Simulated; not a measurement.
# Dielectric response of In2O3 (0001) films, part 3 of 5

Aim: the electronic and static ε of corundum In2O3 (0001) from films of several thicknesses in a field.

Plane-wave DFT, PBE, built-in PAW (the session's first sound run).

So far. Step 7 (Field on, atoms free, 15 atoms, field -0.05 V/Å): The dipole is -0.0626 e·Å, and the gap on the mesh 1.452 eV.

### Step 8. Response with the atoms relaxed, 15 atoms, units 3

This step: plane-wave DFT, PBE, built-in PAW; response to a field along the normal, atoms relaxed.

The two relaxed runs give the static response.

Numbers from this step:

* equivalent conductor thickness p/(ε₀AE): 8.674 Å

Local field over the applied field, running mean. From the potentials at -0.05 and 0.05 V/Å; running mean over 2.418 Å, taken twice. Table of local field over applied field by z:

```
z (Å)  local field over applied field
    5                           1.000
    6                            1.00
    7                            1.02
    8                           0.549
    9                          -0.120
   10                          -0.389
   11                          0.0515
   12                           0.449
   13                           0.217
   14                         -0.0783
   15                          -0.408
   16                           0.185
   17                           0.813
   18                            1.04
   19                            1.00
```

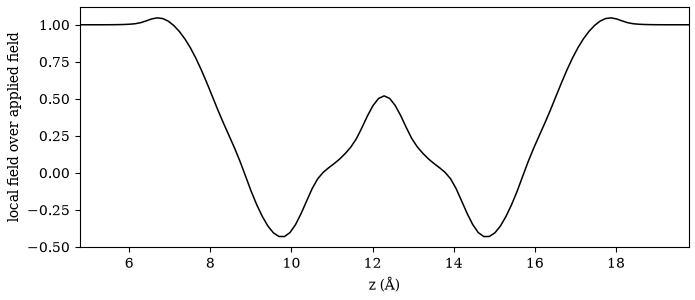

Local field over applied field, plotted against z.

The induced dipole is that of a conductor 8.67 Å thick.

### Step 9. Relaxing the slab, 20 atoms, units 4

This step: plane-wave DFT, PBE, built-in PAW.

System of this step: In2O3 (0001), 4 units. The cell holds 20 atoms: 8 In and 12 O. Its edges and angles: a = 5.490 Å, b = 5.490 Å, c = 26.987 Å, α = 90.0°, β = 90.0°, γ = 120.0°. It derives from In2O3 (corundum In2O3). Vacuum lies along c.

The next thickness, treated alike, so that differences show the interior and the faces cancel.

Contents of input.yaml:

```yaml
crystal:
  lattice:
    - [5.49, 0.0, 0.0]
    - [-2.745, 4.75447947, 0.0]
    - [0.0, 0.0, 26.9865266667]
  atoms:
    - { symbol: In, position: [0.66666667, 0.33333333, 0.3334997538] }
    - { symbol: O, position: [0.298, 0.0, 0.3655810714] }
    - { symbol: O, position: [0.0, 0.298, 0.3655810714] }
    - { symbol: O, position: [0.702, 0.702, 0.3655810714] }
    - { symbol: In, position: [0.33333333, 0.66666667, 0.3976623891] }
    - { symbol: In, position: [0.0, 0.0, 0.4231123729] }
    - { symbol: O, position: [0.03533333, 0.66666667, 0.4551936905] }
    - { symbol: O, position: [0.33333333, 0.36866667, 0.4551936905] }
    - { symbol: O, position: [0.63133333, 0.96466667, 0.4551936905] }
    - { symbol: In, position: [0.66666667, 0.33333333, 0.4872750081] }
    - { symbol: In, position: [0.33333333, 0.66666667, 0.5127249919] }
    - { symbol: O, position: [0.96466667, 0.33333333, 0.5448063095] }
    - { symbol: O, position: [0.66666667, 0.63133333, 0.5448063095] }
    - { symbol: O, position: [0.36866667, 0.03533333, 0.5448063095] }
    - { symbol: In, position: [0.0, 0.0, 0.5768876271] }
    - { symbol: In, position: [0.66666667, 0.33333333, 0.6023376109] }
    - { symbol: O, position: [0.702, 0.0, 0.6344189286] }
    - { symbol: O, position: [0.0, 0.702, 0.6344189286] }
    - { symbol: O, position: [0.298, 0.298, 0.6344189286] }
    - { symbol: In, position: [0.33333333, 0.66666667, 0.6665002462] }
kpoints:
  mp_grid: { grid: [6, 6, 1] }
hamiltonian:
  xc: pbe
scf:
  occupations: { method: fermi_dirac, width: 0.03 }
  convergence: { dr2_threshold: 1.0e-09 }
efield:
  axis: 3
  dipole_correction: true
  ramp_position: 0.97
  ramp_width: 0.06
relax:
  f_tol: 0.003
  max_steps: 100
output:
  eigenvalues: true
  write_potential: true
  write_density: true
  volumetric_format: npy
  elf: true
```

Launch:

```
$ dft run input.yaml --threads 4 --pin off --max-ram 8192MiB --backend cpu --events-out ev --progress --plain --runs-dir out
```

Numbers of over 12 decimals in the logs are rounded to 6 here.

What it wrote:

```text
[...]
Crystal: 20 atoms, lattice volume = 704.405 Å³
Basis set: ecut = 420 eV, 13729 PW (Γ), exchange–correlation on 80×80×384 points (8 copies of the dense FFT grid, shifted against one another)
Bands: 108, of which v1, the nominal top of the filled ones, is band 88 counted from 1 (87 counted from 0)
Symmetry: 3 space group operations
[...]
- { symbol: O, position: [0.363084, 0.026406, 0.547480] }
    - { symbol: In, position: [0, 0, 0.586589] }
    - { symbol: In, position: [0.666667, 0.333333, 0.604068] }
    - { symbol: O, position: [0.708068, 0.018300, 0.640485] }
    - { symbol: O, position: [-0.018300, 0.689768, 0.640485] }
    - { symbol: O, position: [0.310232, 0.291932, 0.640485] }
    - { symbol: In, position: [0.333333, 0.666667, 0.645432] }
[key lines of the parts left out:]
SCF converged after 7 iterations
Free energy (F): -51589.144158 eV
Fermi energy:    -0.012948 eV
Dipole field:    D = -0.000000 V/Å  (p = -0.000000 e·Å, saw-weighted, corrected)
Work function:   Φ+ = 5.4544 eV   Φ− = 5.4544 eV
```

Elapsed: 3.4 min, on 4 threads of Intel Xeon at 2.70GHz, shared host; peak memory 1.9 GiB.

Step by step:

```csv
step,energy less that of the first step (eV),largest force component (eV/Å)
1,0.0000,3.0001
2,-1.3536,1.5189
3,-1.9336,0.5223
4,-2.0764,0.1380
5,-2.0895,0.1273
6,-2.0909,0.0859
7,-2.0920,0.0060
8,-2.0920,0.0020
```

The run keeps the 3 symmetry operations that it works with, so distortions that break them were not tested.

The atoms that moved most (Å):

```
atom      dx      dy      dz  length
In20   0.000   0.000  -0.569   0.569
 In1   0.000   0.000   0.569   0.569
 In6   0.000   0.000  -0.262   0.262
In15   0.000   0.000   0.262   0.262
  O3   0.067   0.058  -0.164   0.186
  O4  -0.084   0.029  -0.164   0.186
  O2   0.017  -0.087  -0.164   0.186
 O17  -0.017   0.087   0.164   0.186
```

The relaxed structure:

```cif
data_structure
_symmetry_space_group_name_H-M 'P 1'
_symmetry_Int_Tables_number 1
_cell_length_a 5.4900
_cell_length_b 5.4900
_cell_length_c 26.9865
_cell_angle_alpha 90.000
_cell_angle_beta 90.000
_cell_angle_gamma 120.000
_cell_volume 704.40
loop_
_atom_site_label
_atom_site_type_symbol
_atom_site_fract_x
_atom_site_fract_y
_atom_site_fract_z
_atom_site_occupancy
In1 In 0.66667 0.33333 0.35457 1
O2 O 0.29193 0.98170 0.35951 1
O3 O 0.01830 0.31023 0.35951 1
O4 O 0.68977 0.70807 0.35951 1
In5 In 0.33333 0.66667 0.39593 1
In6 In 0.00000 0.00000 0.41341 1
O7 O 0.02641 0.66332 0.45252 1
O8 O 0.33668 0.36308 0.45252 1
O9 O 0.63692 0.97359 0.45252 1
In10 In 0.66667 0.33333 0.48992 1
In11 In 0.33333 0.66667 0.51008 1
O12 O 0.97359 0.33668 0.54748 1
O13 O 0.66332 0.63692 0.54748 1
O14 O 0.36308 0.02641 0.54748 1
In15 In 0.00000 0.00000 0.58659 1
In16 In 0.66667 0.33333 0.60407 1
O17 O 0.70807 0.01830 0.64049 1
O18 O 0.98170 0.68977 0.64049 1
O19 O 0.31023 0.29193 0.64049 1
In20 In 0.33333 0.66667 0.64543 1
```

The relaxation took 8 steps and lowered the energy by 2.1 eV; the largest force on the free atoms ends at 0.0020 eV/Å.

The gap is 1.31 eV, with the valence edge 6.13 eV and the conduction edge 4.83 eV under the upper vacuum level.

### Step 10. Atoms held, 20 atoms, units 4, field 0.1 V/Å

Contents of input.yaml:

```yaml
crystal:
  lattice:
    - [5.4900000019, 0.0, 0.0]
    - [-2.7450000009, 4.7544794684, 0.0]
    - [0.0, 0.0, 26.9865266667]
  atoms:
    - { symbol: In, position: [0.6666666667, 0.3333333333, 0.3545679747] }
    - { symbol: O, position: [0.2919316099, -0.018300144, 0.35951474] }
    - { symbol: O, position: [0.018300144, 0.3102317538, 0.35951474] }
    - { symbol: O, position: [0.6897682462, 0.7080683901, 0.35951474] }
    - { symbol: In, position: [0.3333333333, 0.6666666667, 0.3959323051] }
    - { symbol: In, position: [0.0, 0.0, 0.4134111633] }
    - { symbol: O, position: [0.0264057472, 0.6633216299, 0.4525202458] }
    - { symbol: O, position: [0.3366783701, 0.3630841173, 0.4525202458] }
    - { symbol: O, position: [0.6369158827, 0.9735942528, 0.4525202458] }
    - { symbol: In, position: [0.6666666667, 0.3333333333, 0.489922685] }
    - { symbol: In, position: [0.3333333333, 0.6666666667, 0.5100773147] }
    - { symbol: O, position: [0.9735942561, 0.3366783788, 0.547479756] }
    - { symbol: O, position: [0.6633216212, 0.6369158773, 0.547479756] }
    - { symbol: O, position: [0.3630841227, 0.0264057439, 0.547479756] }
    - { symbol: In, position: [0.0, 0.0, 0.5865888361] }
    - { symbol: In, position: [0.6666666667, 0.3333333333, 0.6040676944] }
    - { symbol: O, position: [0.7080683874, 0.0183001433, 0.6404852598] }
    - { symbol: O, position: [-0.0183001433, 0.6897682441, 0.6404852598] }
    - { symbol: O, position: [0.3102317559, 0.2919316126, 0.6404852598] }
    - { symbol: In, position: [0.3333333333, 0.6666666667, 0.645432022] }
kpoints:
  mp_grid: { grid: [6, 6, 1] }
hamiltonian:
  xc: pbe
scf:
  occupations: { method: fermi_dirac, width: 0.03 }
  convergence: { dr2_threshold: 1.0e-10 }
efield:
  axis: 3
  dipole_correction: true
  ramp_position: 0.9463
  ramp_width: 0.1074
  amplitude: 0.1
output:
  write_potential: true
  write_density: true
  volumetric_format: npy
```

What it wrote:

```text
[...]
Crystal: 20 atoms, lattice volume = 704.405 Å³
Basis set: ecut = 420 eV, 13729 PW (Γ)
Bands: 108, of which v1, the nominal top of the filled ones, is band 88 counted from 1 (87 counted from 0)
Symmetry: 3 space group operations
k-points: 8 of 36 (time reversal used)
[...]
k-point 0: bands = [... 84 lower, -0.7533, -0.7533, -0.6351, -0.6351, 0.6113, 1.5565, 2.8502, 4.0333, ... 16 higher]
  k-point 1: bands = [... 84 lower, -0.9698, -0.9090, -0.8177, -0.7021, 1.2368, 1.9639, 3.0888, 4.2067, ... 16 higher]
  k-point 2: bands = [... 84 lower, -1.0667, -1.0050, -0.9615, -0.8420, 2.3207, 2.6858, 3.4673, 4.4286, ... 16 higher]
  k-point 7: bands = [... 84 lower, -1.0588, -1.0390, -0.9186, -0.8409, 3.0053, 3.2005, 4.0930, 4.1229, ... 16 higher]
[key lines of the parts left out:]
SCF converged after 15 iterations
Free energy (F): -51589.150024 eV
Fermi energy:    0.003740 eV
Dipole field:    D = 0.030290 V/Å  (p = 0.117913 e·Å, saw-weighted, corrected)
```

Elapsed: 38 s, on 4 threads; peak memory 1.9 GiB.

The dipole is 0.118 e·Å, and the gap on the mesh 1.246 eV.

### Step 11. Atoms held, 20 atoms, units 4, field -0.1 V/Å

Edit input.yaml of step 10 so:

```diff
@@ -38,3 +38,3 @@
   ramp_width: 0.1074
-  amplitude: 0.1
+  amplitude: -0.1
 output:
```

What it wrote:

```text
[...]
Crystal: 20 atoms, lattice volume = 704.405 Å³
Basis set: ecut = 420 eV, 13729 PW (Γ)
Bands: 108, of which v1, the nominal top of the filled ones, is band 88 counted from 1 (87 counted from 0)
Symmetry: 3 space group operations
k-points: 8 of 36 (time reversal used)
[...]
k-point 0: bands = [... 84 lower, -0.7533, -0.7533, -0.6351, -0.6351, 0.6113, 1.5565, 2.8502, 4.0333, ... 16 higher]
  k-point 1: bands = [... 84 lower, -0.9698, -0.9090, -0.8177, -0.7021, 1.2368, 1.9639, 3.0888, 4.2067, ... 16 higher]
  k-point 2: bands = [... 84 lower, -1.0667, -1.0050, -0.9615, -0.8420, 2.3207, 2.6858, 3.4673, 4.4286, ... 16 higher]
  k-point 7: bands = [... 84 lower, -1.0588, -1.0390, -0.9186, -0.8409, 3.0053, 3.2005, 4.0930, 4.1229, ... 16 higher]
[key lines of the parts left out:]
SCF converged after 15 iterations
Free energy (F): -51589.150024 eV
Fermi energy:    0.003740 eV
Dipole field:    D = -0.030290 V/Å  (p = -0.117913 e·Å, saw-weighted, corrected)
```

Elapsed: 35 s, on 4 threads; peak memory 1.9 GiB.

The dipole is -0.118 e·Å, and the gap on the mesh 1.246 eV.

### Step 12. Response with the atoms held, 20 atoms, units 4

This step: plane-wave DFT, PBE, built-in PAW; response to a field along the normal, atoms held.

Local field over the applied field, running mean. From the potentials at -0.1 and 0.1 V/Å; running mean over 2.418 Å, taken twice. The local field over applied field by z:

| z (Å) | local field over applied field |
| --- | --- |
| 6 | 0.988 |
| 8 | 0.726 |
| 10 | 0.254 |
| 12 | 0.187 |
| 14 | 0.195 |
| 16 | 0.187 |
| 18 | 0.457 |
| 20 | 0.920 |
| 22 | 0.999 |

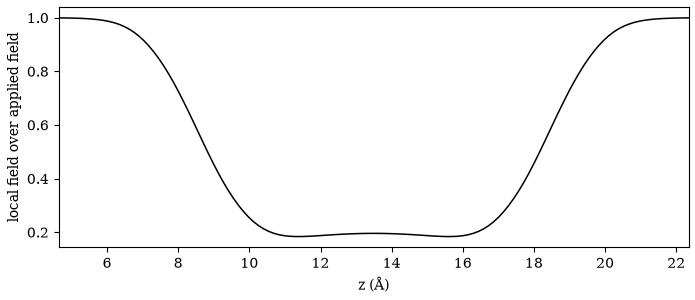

Local field over applied field against z.

The induced dipole is that of a conductor 8.17 Å thick.

### Step 13. Relaxing the slab, 30 atoms, units 6

This step: plane-wave DFT, PBE, built-in PAW.

System of this step: In2O3 (0001), 6 units. The cell holds 30 atoms: 12 In and 18 O. Cell: a = 5.490 Å, b = 5.490 Å, c = 31.823 Å, α = 90.0°, β = 90.0°, γ = 120.0°. It derives from In2O3 (corundum In2O3). Vacuum lies along c.

The next thickness, treated alike, so that differences show the interior and the faces cancel.

Contents of input.yaml:

```yaml
crystal:
  lattice:
    - [5.49, 0.0, 0.0]
    - [-2.745, 4.75447947, 0.0]
    - [0.0, 0.0, 31.8231933333]
  atoms:
    - { symbol: In, position: [0.66666667, 0.33333333, 0.2828125985] }
    - { symbol: O, position: [0.298, 0.0, 0.3100180183] }
    - { symbol: O, position: [0.0, 0.298, 0.3100180183] }
    - { symbol: O, position: [0.702, 0.702, 0.3100180183] }
    - { symbol: In, position: [0.33333333, 0.66666667, 0.3372234381] }
    - { symbol: In, position: [0.0, 0.0, 0.3588053912] }
    - { symbol: O, position: [0.03533333, 0.66666667, 0.386010811] }
    - { symbol: O, position: [0.33333333, 0.36866667, 0.386010811] }
    - { symbol: O, position: [0.63133333, 0.96466667, 0.386010811] }
    - { symbol: In, position: [0.66666667, 0.33333333, 0.4132162308] }
    - { symbol: In, position: [0.33333333, 0.66666667, 0.4347981839] }
    - { symbol: O, position: [0.96466667, 0.33333333, 0.4620036037] }
    - { symbol: O, position: [0.66666667, 0.63133333, 0.4620036037] }
    - { symbol: O, position: [0.36866667, 0.03533333, 0.4620036037] }
    - { symbol: In, position: [0.0, 0.0, 0.4892090234] }
    - { symbol: In, position: [0.66666667, 0.33333333, 0.5107909766] }
    - { symbol: O, position: [0.702, 0.0, 0.5379963963] }
    - { symbol: O, position: [0.0, 0.702, 0.5379963963] }
    - { symbol: O, position: [0.298, 0.298, 0.5379963963] }
    - { symbol: In, position: [0.33333333, 0.66666667, 0.5652018161] }
    - { symbol: In, position: [0.0, 0.0, 0.5867837692] }
    - { symbol: O, position: [0.63133333, 0.66666667, 0.613989189] }
    - { symbol: O, position: [0.33333333, 0.96466667, 0.613989189] }
    - { symbol: O, position: [0.03533333, 0.36866667, 0.613989189] }
    - { symbol: In, position: [0.66666667, 0.33333333, 0.6411946088] }
    - { symbol: In, position: [0.33333333, 0.66666667, 0.6627765619] }
    - { symbol: O, position: [0.36866667, 0.33333333, 0.6899819817] }
    - { symbol: O, position: [0.66666667, 0.03533333, 0.6899819817] }
    - { symbol: O, position: [0.96466667, 0.63133333, 0.6899819817] }
    - { symbol: In, position: [0.0, 0.0, 0.7171874015] }
kpoints:
  mp_grid: { grid: [6, 6, 1] }
hamiltonian:
  xc: pbe
scf:
  occupations: { method: fermi_dirac, width: 0.03 }
  convergence: { dr2_threshold: 1.0e-09 }
efield:
  axis: 3
  dipole_correction: true
  ramp_position: 0.97
  ramp_width: 0.06
relax:
  f_tol: 0.003
  max_steps: 100
output:
  eigenvalues: true
  dos: { projected: true, e_range: [-7, 7] }
  write_potential: true
  write_density: true
  volumetric_format: npy
checkpoint:
  write: rel6.run
  compress: false
  write_wavefunctions: false
```

What it wrote:

```text
[...]
Crystal: 30 atoms, lattice volume = 830.652 Å³
Basis set: ecut = 420 eV, 16193 PW (Γ), exchange–correlation on 80×80×432 points (8 copies of the dense FFT grid, shifted against one another)
Bands: 162, of which v1, the nominal top of the filled ones, is band 132 counted from 1 (131 counted from 0)
Symmetry: 3 space group operations
[...]
- { symbol: O, position: [0.028651, 0.362629, 0.618413] }
    - { symbol: In, position: [0.666667, 0.333333, 0.652259] }
    - { symbol: In, position: [0.333333, 0.666667, 0.666065] }
    - { symbol: O, position: [0.373718, 0.352072, 0.697620] }
    - { symbol: O, position: [0.647928, 0.021646, 0.697620] }
    - { symbol: O, position: [0.978354, 0.626282, 0.697620] }
    - { symbol: In, position: [-1.0946838181569864e-17, 0, 0.702591] }
[key lines of the parts left out:]
SCF converged after 9 iterations
Free energy (F): -77385.540976 eV
Fermi energy:    1.451465 eV
Dipole field:    D = 0.000000 V/Å  (p = 0.000000 e·Å, saw-weighted, corrected)
Work function:   Φ+ = 5.4628 eV   Φ− = 5.4628 eV
```

Wall time 8 min (4 threads); peak memory 2.9 GiB; 29 min of CPU time.

Step by step:

```csv
step,energy less that of the first step (eV),largest force component (eV/Å)
1,0.0000,3.0430
2,-1.4032,1.4805
3,-2.1048,0.5018
4,-2.1812,0.1726
5,-2.1801,0.2838
6,-2.1892,0.0243
7,-2.1900,0.0105
8,-2.1901,0.0102
9,-2.1901,0.0004
```

Relaxation step 5 was tried and not accepted.

The run keeps the 3 symmetry operations that it works with, so distortions that break them were not tested.

The atoms that moved most (Å):

```csv
atom,dx,dy,dz,length
In1,0.000,0.000,0.464,0.464
In30,0.000,0.000,-0.464,0.464
In25,0.000,0.000,0.352,0.352
In6,0.000,0.000,-0.352,0.352
O4,-0.089,0.024,-0.243,0.260
O2,0.024,-0.089,-0.243,0.260
O3,0.065,0.065,-0.243,0.260
O27,-0.024,0.089,0.243,0.260
```

Running mean over 2.418 Å of the planar mean; the ramp of the sawtooth is left out. Electron's electrostatic potential energy less the Fermi level against z:

```csv
z (Å),electron's electrostatic potential energy less the Fermi level (eV)
4,5.46
6,5.46
8,4.07
10,-5.47
12,-3.99
14,-4.34
16,-4.19
18,-4.25
20,-4.14
22,-4.87
24,4.64
26,5.46
28,5.46
```

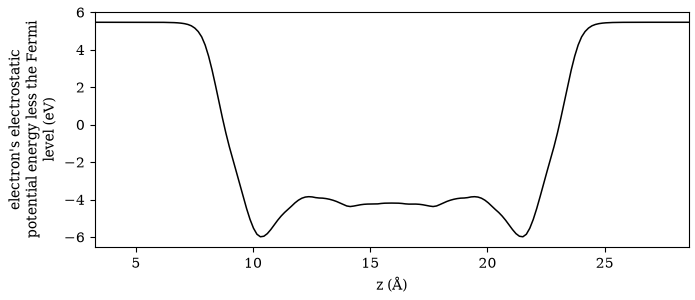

Electron's electrostatic potential energy less the Fermi level against z.

The relaxation took 9 steps and lowered the energy by 2.2 eV; the largest force on the free atoms ends at 4.0e-4 eV/Å.

The gap is 1.15 eV, with the valence edge 6.06 eV and the conduction edge 4.91 eV under the upper vacuum level.

### Step 14. Single point, 30 atoms, units 6, field 0.1 V/Å

Contents of input.yaml:

```yaml
crystal:
  lattice:
    - [5.4900000019, 0.0, 0.0]
    - [-2.7450000009, 4.7544794684, 0.0]
    - [0.0, 0.0, 31.8231933333]
  atoms:
    - { symbol: In, position: [0.6666666667, 0.3333333333, 0.2974087497] }
    - { symbol: O, position: [0.2929482999, -0.0187385899, 0.302379637] }
    - { symbol: O, position: [0.0187385899, 0.3116868897, 0.302379637] }
    - { symbol: O, position: [0.6883131103, 0.7070517001, 0.302379637] }
    - { symbol: In, position: [0.3333333333, 0.6666666667, 0.3339352712] }
    - { symbol: In, position: [0.0, 0.0, 0.3477408499] }
    - { symbol: O, position: [0.0292958344, 0.6673117934, 0.3815870015] }
    - { symbol: O, position: [0.3326882066, 0.361984041, 0.3815870015] }
    - { symbol: O, position: [0.638015959, 0.9707041656, 0.3815870015] }
    - { symbol: In, position: [0.6666666667, 0.3333333333, 0.411976111] }
    - { symbol: In, position: [0.3333333333, 0.6666666667, 0.4314285511] }
    - { symbol: O, position: [0.9654008528, 0.3364014208, 0.4610042895] }
    - { symbol: O, position: [0.6635985792, 0.628999432, 0.4610042895] }
    - { symbol: O, position: [0.371000568, 0.0345991472, 0.4610042895] }
    - { symbol: In, position: [0.0, 0.0, 0.4886074673] }
    - { symbol: In, position: [0.6666666667, 0.3333333333, 0.5113925337] }
    - { symbol: O, position: [0.7012658119, -0.0030680932, 0.5389957095] }
    - { symbol: O, position: [0.0030680932, 0.7043339051, 0.5389957095] }
    - { symbol: O, position: [0.2956660949, 0.2987341881, 0.5389957095] }
    - { symbol: In, position: [0.3333333333, 0.6666666667, 0.5685714491] }
    - { symbol: In, position: [0.0, 0.0, 0.5880238901] }
    - { symbol: O, position: [0.6373708295, 0.6660215374, 0.6184129982] }
    - { symbol: O, position: [0.3339784626, 0.9713492921, 0.6184129982] }
    - { symbol: O, position: [0.0286507079, 0.3626291705, 0.6184129982] }
    - { symbol: In, position: [0.6666666667, 0.3333333333, 0.6522591503] }
    - { symbol: In, position: [0.3333333333, 0.6666666667, 0.6660647296] }
    - { symbol: O, position: [0.3737183668, 0.3520719209, 0.6976203627] }
    - { symbol: O, position: [0.6479280791, 0.0216464459, 0.6976203627] }
    - { symbol: O, position: [0.9783535541, 0.6262816332, 0.6976203627] }
    - { symbol: In, position: [0.0, 0.0, 0.7025912519] }
kpoints:
  mp_grid: { grid: [6, 6, 1] }
hamiltonian:
  xc: pbe
scf:
  occupations: { method: fermi_dirac, width: 0.03 }
  convergence: { dr2_threshold: 1.0e-10 }
efield:
  axis: 3
  dipole_correction: true
  ramp_position: 0.9578
  ramp_width: 0.0845
  amplitude: 0.1
output:
  write_potential: true
  write_density: true
  volumetric_format: npy
```

What it wrote:

```text
[...]
Crystal: 30 atoms, lattice volume = 830.652 Å³
Basis set: ecut = 420 eV, 16193 PW (Γ)
Bands: 162, of which v1, the nominal top of the filled ones, is band 132 counted from 1 (131 counted from 0)
Symmetry: 3 space group operations
k-points: 8 of 36 (time reversal used)
[...]
k-point 0: bands = [... 128 lower, 0.7372, 0.7372, 0.9533, 0.9533, 1.9932, 2.6592, 3.5188, 4.4902, ... 26 higher]
  k-point 1: bands = [... 128 lower, 0.6221, 0.6711, 0.6916, 0.8878, 2.6737, 3.1548, 3.8725, 4.7417, ... 26 higher]
  k-point 2: bands = [... 128 lower, 0.5221, 0.5534, 0.5947, 0.7429, 3.7960, 4.0626, 4.5255, 5.1741, ... 26 higher]
  k-point 7: bands = [... 128 lower, 0.5358, 0.5716, 0.5846, 0.7562, 4.4196, 4.7189, 5.5502, 5.5681, ... 26 higher]
[key lines of the parts left out:]
SCF converged after 15 iterations
Free energy (F): -77385.550041 eV
Fermi energy:    1.488830 eV
Dipole field:    D = 0.038351 V/Å  (p = 0.176050 e·Å, saw-weighted, corrected)
```

Elapsed: 73 s, on 4 threads; peak memory 3 GiB.

The dipole is 0.176 e·Å, and the gap on the mesh 1.040 eV.

(Part 3 of 5 ends here.)

[Logs are printed without paths, hosts, clocks, repeated set-up lines and the standing remarks that a program may print on its own settings, such as how far it seeks lower states.]

[Hosts, paths, dates, database ids (printed as entryN), source tags and the programs' standing remarks are cut or masked in the printed files.]

[Maps of the electrostatic potential energy from the program leave out the sawtooth potential of an applied field or a dipole correction, so their vacuum need not be flat; planar profiles and work functions include it.]
